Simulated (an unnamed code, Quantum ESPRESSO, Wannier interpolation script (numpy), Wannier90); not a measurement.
## Turning the moments of free-standing square Cr monolayer, spacing 2.714 A

The moments of free-standing square Cr monolayer, spacing 2.714 A are set along different axes. Does the Hall vector follow them, and does its size change?

Main program and level: unnamed code; PBE, plane waves, spinors with spin–orbit coupling; Wannier interpolation.

### 1. The starting structure

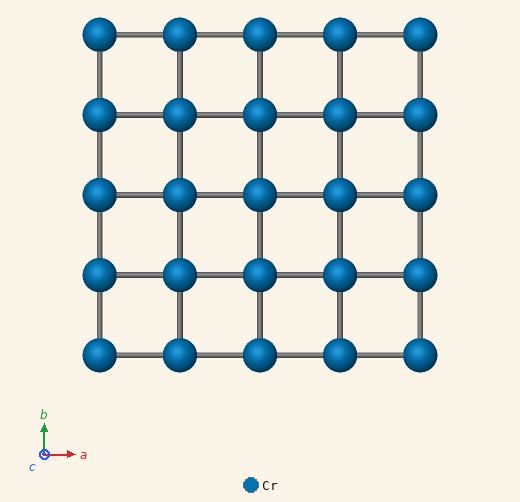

The starting structure, seen from above (chromium blue). 4×4×1 cells are drawn. Some periodic images of atoms are drawn too.

The cell holds 1 atom: 1 Cr. Its edges and angles: a = 2.714 Å, b = 2.714 Å, c = 14.000 Å, α = 90.0°, β = 90.0°, γ = 90.0°. model lattice. Vacuum lies along c.

 

### 2. The state with spin–orbit coupling, the unnamed code

Anomalous and spin Hall currents need spin–orbit coupling here, so the states are spinors from the start. The run fixes the density and the energy scale for the windows of the Wannier step. With the coupling on, the direction of the moments lowers the symmetry and decides which components may be finite. A path through the zone is solved too, as a test for the model.

Starting order: parallel moments, majority spin along (0.00, 0.00, 1.00).

File input.yaml:

```yaml
crystal:
  lattice:
    - [2.714, 0.0, 0.0]
    - [0.0, 2.714, 0.0]
    - [0.0, 0.0, 14.0]
  atoms:
    - { symbol: Cr, position: [0.0, 0.0, 0.5], spin: 2.5, spin_axis: [0.0, 0.0, 1.0] }
kpoints:
  mp_grid: { grid: [8, 8, 1] }
  band_path:
    path: [[0.0, 0.0, 0.0], [0.0, 0.5, 0.0], [0.5, 0.5, 0.0], [0.0, 0.0, 0.0]]
    npoints: 15
scf:
  occupations: { method: fermi_dirac, width: 0.05 }
  n_extra_bands: 14
  max_iter: 120
hamiltonian:
  xc: pbe
  pseudopotentials: { kind: nc_fr }
magnetization:
  noncollinear: true
  spin_orbit: true
basis:
  ecutwfc: 1020.0
output:
  write_bands: true
  eigenvalues: true
checkpoint:
  write: ck
```

Launch:

```console
> dft run input.yaml --threads 2 --pin off --max-ram 6144MiB --backend cpu --events-out ev --progress --plain --runs-dir out
```

Numbers of over 12 decimals in the logs are rounded to 6 here.

What it wrote:

```text
Warning: basis.ecutwfc = 1020 eV is below the records' recommended 1278.935154 eV, and the density's cutoff is lower with it unless basis.ecutrho_ratio is high enough to keep the records' density cutoff: compare with a run at a higher cutoff
scf.n_extra_bands = 14 over 14 filled bands (N_el = 14.0): the run solves 28 bands
Engine: dft, x86_64-unknown-linux-gnu
Pseudopotentials: kind: nc_fr
[...]
k-point 0: bands = [... 10 lower, -3.9372, -2.8035, -1.4369, -1.3990, -1.2012, -0.7186, -0.5015, 0.0024, ... 10 higher]
  k-point 1: bands = [... 10 lower, -3.7733, -2.6959, -2.0797, -1.3963, -0.8742, -0.4023, -0.3482, 0.0842, ... 10 higher]
  k-point 2: bands = [... 10 lower, -3.2304, -2.7246, -2.4073, -1.3438, -1.2262, -0.0158, 0.1291, 0.7790, ... 10 higher]
  k-point 14: bands = [... 10 lower, -2.7396, -1.8631, -1.5752, -0.2793, 0.9106, 0.9380, 2.3816, 3.7309, ... 10 higher]
[key lines of the parts left out:]
SCF converged after 12 iterations
Magnetization: |M| = 4.3019 μB,  M = (+0.0000, +0.0000, +4.3019) μB
Free energy (F): -2418.971323 eV
Fermi energy:    -1.226172 eV
```

Wall time 24 s (2 threads of Intel Xeon 6975P-C (Granite Rapids), shared host); peak memory 0.88 GiB; 47 s of CPU time.

Numbers from this step:

```yaml
fermi_energy: -1.226 eV
magnetization: 4.302 μB
```

The run ends ferromagnetic, in the typed pattern.

The cutoff lies under the one recommended for these potentials, to save time; total energies need not be converged at it.

### 3. The Wannier set

The dense sums are done on a tight-binding model made from this coarse mesh. The frozen window covers the Fermi energy, where the model has to be best; the outer window reaches high to give the trial orbitals states to project on.

Trial orbitals: Cr 4s, Cr 4p and Cr 3d (18 spinor functions). The windows are counted from the Fermi energy of the run before: outer to 38.0 eV above it, frozen to 3.0 eV.

input.yaml, the sections that differ from step 2:

```yaml
kpoints:
  mp_grid: { grid: [8, 8, 1] }
checkpoint:
  read: ck
  post_process_only: true
output:
  wannier:
    kmesh: [5, 5, 1]
    projections:
      - { species: Cr, l: s, shell: 4 }
      - { species: Cr, l: p, shell: 4 }
      - { species: Cr, l: d, shell: 3 }
    seedname: w
    disentanglement: { window: [-6.19, 36.77], frozen_window: [-6.19, 1.77] }
# crystal, scf, hamiltonian, magnetization, basis: as in step 2
```

What it wrote:

```text
[...]
Cr: the file doesn't list 4p, so it is added from the neutral free atom
[...]
Crystal: 1 atoms, lattice volume = 103.121 Å³
Basis set: ecut = 1020 eV, 7533 PW (Γ)
Bands: 28, of which v1, the nominal top of the filled ones, is band 14 counted from 1 (13 counted from 0)
Symmetry: 8 space group operations + 8 with time reversal
[...]
k-points: 15 of 64 (time reversal used)
[...]
--- Band table (eV; the first three rows and the last of 15) ---
  k-point 0: bands = [... 10 lower, -3.9372, -2.8035, -1.4369, -1.3990, -1.2012, -0.7186, -0.5015, 0.0024, ... 10 higher]
  k-point 1: bands = [... 10 lower, -3.7733, -2.6959, -2.0797, -1.3963, -0.8742, -0.4023, -0.3482, 0.0842, ... 10 higher]
  k-point 2: bands = [... 10 lower, -3.2304, -2.7246, -2.4073, -1.3438, -1.2262, -0.0158, 0.1291, 0.7790, ... 10 higher]
  k-point 14: bands = [... 10 lower, -2.7396, -1.8631, -1.5752, -0.2793, 0.9106, 0.9380, 2.3816, 3.7309, ... 10 higher]
[key lines of the parts left out:]
Magnetization: |M| = 4.3019 μB,  M = (+0.0000, +0.0000, +4.3019) μB
Free energy (F): -2418.971323 eV
Fermi energy:    -1.226172 eV
```

It took 2.2 min on 2 threads; peak memory 2.1 GiB; 4.4 min of CPU time.

The run wrote the overlaps, projections and energies for the next step.

### 4. Interpolation on dense meshes

Now the model is summed over the zone. Several meshes show the convergence; the finer ones use the symmetry of the state to skip equivalent points.

A script picks the subspace from the projections, lowers the spread by a short descent, and takes spin and orbital operators from the orthonormalised projections. Pairs of states closer than 0.02 eV are damped in the spin and orbital sums (the key broadening serves the optics alone). Meshes are rounded to multiples of the Wannier mesh, and the results are averaged over the point group, which imposes its zeros and equalities. The tops of the windows are set anew from the energies on the Wannier mesh. The key l_leaves_out drops the listed p shells from the orbital operator. The cell holds 14.0 Å along the normal, vacuum included. Logs give S/cm of that cell; tables and results give the sheet's conductance, and components with a current or field along the normal have no meaning. The axis is that of the majority spin, which the programs print as a positive magnetization.

File berry.in:

```
seed = w
model = projections
fermi_energy = -1.22617
temperature = 100
threads = 2
electrons = 6
moments = 0.000 0.000 3.479
meshes = 60 60 1  130 130 1  195 195 1
reduce_mesh = true
outer_window = -6.19 36.54
frozen_window = -6.19 1.77
subspace_iterations = 15
spread_steps = 150
start = atomic
l_leaves_out = 2  # p shells of the metals
broadening = 0.1
plane = -0.5 -0.5 -0.0  1 0 0  0 1 0
plane_points = 61
node_window = 0.2
node_mesh = 14
tight_binding_limit = true
bands_file = bands.tsv
path = 0 0 0  0 0.5 0  0.5 0.5 0  0 0 0
check_window = 1.5
```

Launch:

```console
> python berry.py berry.in
```

What it wrote:

```text
Wannier interpolation of Berry-phase quantities

 bands 134, functions 18, k-points 25 (5 5 1), neighbours 6
 states in the outer window: 104 to 125; frozen: 9 to 12
 subspace: Omega_I = 15.5549 A^2 after 15 iterations; least singular value of the projections 6.89e-02; spread descent 150 steps; share on the trial orbitals 0.9460
 total spread 21.4541 A^2
   n      centre (A)                     spread (A^2)
   1   -0.0017    0.0686    5.9771     1.6842
   2   -0.1167    0.1402    5.9652     1.4152
   3   -0.0017    0.0672    8.0231     1.6843
   4   -0.1085    0.1319    8.0412     1.4155
   5    0.0056    0.0002    6.9930     1.9811
   6    0.5587    0.0647    6.9685     1.6521
[...]
sums are averaged over 16 operations of the point group (8 with time reversal)
 Fermi level of the model for 6 electrons at 100 K: -1.2509 eV (-25 meV from the typed one)

 bands on the path within 1.5 eV of the Fermi level: miss against the run's own, r.m.s. 31.1 meV, largest 204 meV (510 levels)
 model ready after 3 s

 anomalous Hall conductivity at the Fermi level (S/cm)
   mesh            T = 0: yz          zx          xy    |  T: yz          zx          xy       seconds   points summed
   60   60    1          0.0         0.0       -31.3  |         0.0         0.0       -35.1       1.3      3600
  130  130    1          0.0         0.0       -35.0  |         0.0         0.0       -35.8       0.8      2625
  195  195    1          0.0         0.0       -32.6  |         0.0         0.0       -36.1       1.3      5250
 mesh 60 60 1: spin Hall z:xy x:yz y:zx       7.5       0.9       1.0; orbital     199.8    -113.6      45.0; Nernst   0.000   0.000  -0.129
 mesh 130 130 1: spin Hall z:xy x:yz y:zx       7.1       0.9       0.8; orbital     198.3    -113.6      44.7; Nernst   0.000   0.000  -0.082
 mesh 195 195 1: spin Hall z:xy x:yz y:zx       7.0       0.9       0.7; orbital     199.0    -113.6      44.8; Nernst   0.000   0.000  -0.115
 without the off-diagonal position elements, mesh 130 130 1, at T:         0.0         0.0       -34.8
 largest part removed by the averaging on the shifted mesh 60 60 1 (noise of model and mesh): ahc 0, shc 0, ohc 1

 at the Fermi level, T = 100 K: states below 6.000, density of states 1.471 /eV a cell
 anomalous Nernst conductivity yz zx xy (A/(m K)):     0.000     0.000    -0.115
 plasma energies xx yy zz (eV):    3.091    3.091    0.000
 spin moment of the model (muB):    0.000    0.000    4.371
 orbital moment about the atoms (muB):   0.0000   0.0000  -0.0215
 spin Hall conductivity ((hbar/e) S/cm); rows current, columns field
   x         0.0        0.0        0.0
             0.0        0.0        0.9
             0.0       -0.7        0.0
   y         0.0        0.0       -0.9
             0.0        0.0        0.0
             0.7        0.0        0.0
   z         0.0        7.0        0.0
            -7.0        0.0        0.0
             0.0        0.0        0.0
 orbital (atom-centred) Hall conductivity ((hbar/e) S/cm); rows current, columns field
   x         0.0        0.0        0.0
             0.0        0.0     -113.6
             0.0      -44.8        0.0
   y         0.0        0.0      113.6
             0.0        0.0        0.0
            44.8        0.0        0.0
   z         0.0      199.0        0.0
          -199.0        0.0        0.0
             0.0        0.0        0.0
[...]
curvature map on 61 x 61 points: largest |Omega| x y z (A^2)        0.0        0.0       30.6

 touching points of neighbouring bands within 0.2 eV: 15 found (0 s; the search isn't exhaustive)
    k (fractional)              lower band  E-EF (eV)  Chern number
  -0.0059  -0.4191   0.0000        5      -0.110 line or unresolved
  -0.4195  -0.0051   0.0000        5      -0.107 line or unresolved
  -0.0657   0.3065   0.0000        6      -0.151 line or unresolved
   0.2987  -0.0560   0.0000        6      -0.132 line or unresolved
  -0.3151   0.0723   0.0000        6      -0.165 line or unresolved
   0.0746  -0.3200   0.0000        6      -0.169 line or unresolved
  -0.2842   0.0111   0.0000        6      -0.079 line or unresolved
   0.0164  -0.2849   0.0000        6      -0.082 line or unresolved
   0.0011   0.4283   0.0000        6      -0.002 line or unresolved
   0.4283   0.0003   0.0000        6      -0.001 line or unresolved
  -0.2994  -0.0573   0.0000        6      -0.134 line or unresolved
  -0.0768  -0.3262   0.0000        6      -0.172 line or unresolved
  -0.4130   0.0322   0.0000        6      -0.047 line or unresolved
   0.0097  -0.4265   0.0000        6      -0.011 line or unresolved
   0.4109   0.0108   0.0000        5      -0.192 line or unresolved

 done after 8 s
```

It took 8.7 s on 2 threads; peak memory 0.25 GiB; 12 s of CPU time.

Counting electrons on the dense mesh moves the Fermi energy by -25 meV from the typed one; the mesh and smearing of the self-consistent run and the miss of the model all enter. All sums of the script use the moved value.

The model follows the run's bands within 1.5 eV of the Fermi energy to 31 meV r.m.s. and 204 meV at worst, inside the 50 and 400 meV that were set as limits.

On the meshes from coarse to fine the Hall conductance at 100 K reads -0.127, -0.129 and -0.131 e²/h. The last step changes it by under 1 %, so at the Fermi energy the sum has settled for this model.

On the meshes from coarse to fine the spin Hall component z:xy at 100 K reads 0.027, 0.026 and 0.025 (hbar/e) e²/h. The value is small.

T = 100 K, mesh [195, 195, 1]. Anomalous Hall conductivity, xy against shift of the Fermi energy, zero at the neutral filling:

```
shift of the Fermi energy (eV)  anomalous Hall conductivity, xy (e²/h)
                         -1.50                                    1.25
                         -1.25                                   0.123
                         -1.00                                   0.064
                         -0.75                                   0.336
                         -0.50                                   -0.24
                         -0.25                                  -0.746
                          0.00                                  -0.130
                          0.25                                  -0.088
                          0.50                                   -0.08
                          0.75                                  -0.116
                          1.00                                  -0.359
                          1.25                                  -0.125
                          1.50                                  -0.121
```

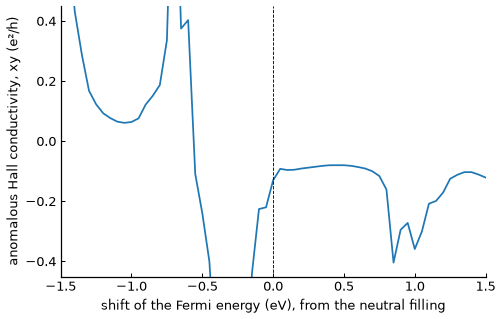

Anomalous Hall conductivity, xy against shift of the Fermi energy.

T = 100 K, mesh [195, 195, 1]. The spin Hall conductivity, z:xy by shift of the Fermi energy, zero at the neutral filling:

```
shift of the Fermi energy (eV)  spin Hall conductivity, z:xy ((hbar/e) e²/h)
                          -1.4                                        -0.199
                          -1.2                                       -0.0450
                          -1.0                                         -0.03
                          -0.8                                        -0.106
                          -0.6                                       -0.0950
                          -0.4                                         0.326
                          -0.2                                          0.39
                           0.0                                        0.0250
                           0.2                                         0.033
                           0.4                                         0.024
                           0.6                                        0.0180
                           0.8                                        -0.015
                           1.0                                         0.124
                           1.2                                        0.0740
                           1.4                                        0.0280
```

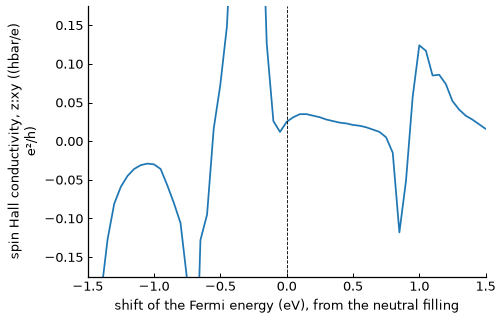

Spin Hall conductivity, z:xy, plotted against shift of the Fermi energy.

### 5. Self-consistent run, the unnamed code

The moments are set along another axis, and the chain is run anew.

Starting order: parallel moments, majority spin along (1.00, 0.00, 0.00).

input.yaml, the sections that differ from step 3:

```yaml
crystal:
  lattice:
    - [2.714, 0.0, 0.0]
    - [0.0, 2.714, 0.0]
    - [0.0, 0.0, 14.0]
  atoms:
    - { symbol: Cr, position: [0.0, 0.0, 0.5], spin: 2.5, spin_axis: [1.0, 0.0, 0.0] }
kpoints:
  mp_grid: { grid: [8, 8, 1] }
  band_path:
    path: [[0.0, 0.0, 0.0], [0.0, 0.5, 0.0], [0.5, 0.5, 0.0], [0.0, 0.0, 0.0]]
    npoints: 15
output:
  write_bands: true
  eigenvalues: true
checkpoint:
  write: ck
# scf, hamiltonian, magnetization, basis: as in step 3
```

Launch:

```console
> dft run input.yaml --threads 2 --pin off --max-ram 6144MiB --backend cpu --events-out ev --progress --plain --runs-dir out
```

What it wrote:

```text
[...]
Crystal: 1 atoms, lattice volume = 103.121 Å³
Basis set: ecut = 1020 eV, 7533 PW (Γ)
Bands: 28, of which v1, the nominal top of the filled ones, is band 14 counted from 1 (13 counted from 0)
Symmetry: 4 space group operations + 4 with time reversal
[...]
k-points: 25 of 64
Projection manifold: j_resolved (fully-relativistic pseudo-atomic orbitals)
[...]
k-point 0: bands = [... 10 lower, -3.9366, -2.8043, -1.4185, -1.4167, -1.2013, -0.7232, -0.4970, 0.0024, ... 10 higher]
  k-point 1: bands = [... 10 lower, -3.7727, -2.6971, -2.0783, -1.3973, -0.8760, -0.3976, -0.3505, 0.0842, ... 10 higher]
  k-point 2: bands = [... 10 lower, -3.2299, -2.7264, -2.4054, -1.3471, -1.2245, -0.0143, 0.1289, 0.7796, ... 10 higher]
  k-point 24: bands = [... 10 lower, -2.7548, -1.8625, -1.5746, -0.2782, 0.9234, 0.9242, 2.3821, 3.7312, ... 10 higher]
[key lines of the parts left out:]
SCF converged after 12 iterations
Magnetization: |M| = 4.3026 μB,  M = (+4.3026, +0.0000, +0.0000) μB
Free energy (F): -2418.971224 eV
Fermi energy:    -1.225696 eV
```

Elapsed: 37 s, on 2 threads; peak memory 0.97 GiB; 69 s of CPU time.

Numbers from this step:

```
Fermi energy  : -1.226 eV
magnetization : 4.303 μB
```

The run ends ferromagnetic, in the typed pattern.

(Continued in part 2 of 2.)

[Logs and program files are shortened in this print: banners, set-up blocks, solver, clock and traceback lines can be left out without a mark of their own.]

[Logs are printed without paths, hosts, clocks, repeated set-up lines and the standing remarks that a program may print on its own settings, such as how far it seeks lower states.]

[Hosts, paths, dates, database ids (printed as entryN), source tags and the programs' standing remarks are cut or masked in the printed files.]

[Where a cell is said to come from a database of computed structures, the database is the Materials Project.]

[Lattice constants of own cells that a recipe calls measured were typed without a cited source.]

[This study's Quantum ESPRESSO runs used version 7.5.]
